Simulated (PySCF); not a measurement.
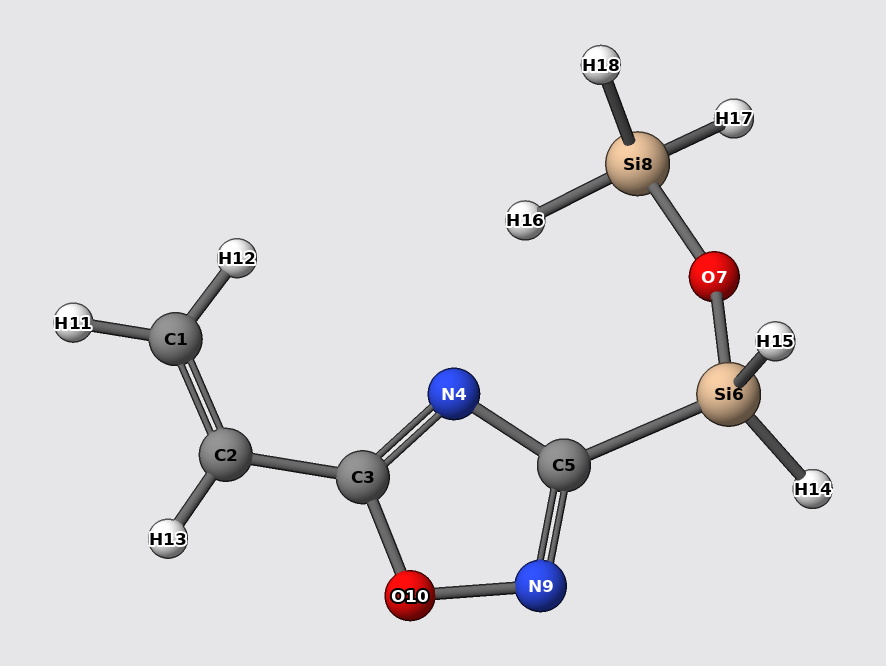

The questions are on Hirshfeld charges. The computed structure is the end point of a GFN2-xTB optimisation. No frequency run is at hand to confirm it as a minimum. Properties computed with PBE0/pcSseg-1, gas phase (PySCF 2.14.0).

Give the Hirshfeld charges atom by atom.

```tsv
atom	value (e)
C1	−0.06
C2	−0.05
C3	0.14
N4	−0.18
C5	−0.01
Si6	0.42
O7	−0.30
Si8	0.39
N9	−0.12
O10	−0.03
H11	0.06
H12	0.06
H13	0.06
H14	−0.07
H15	−0.07
H16	−0.08
H17	−0.08
H18	−0.08
```

The geometry is semi-empirical. Around Si such bond lengths and angles can be off by a tenth of an ångström or more and by several degrees, and values that hang on the shape move with them.

The PBE0/pcSseg-1 NMR shielding run behind this (18 atoms in its input) took 94 s of wall time on one thread of Arm Neoverse N1, with a peak memory of 1 GiB. The host was shared with other jobs.
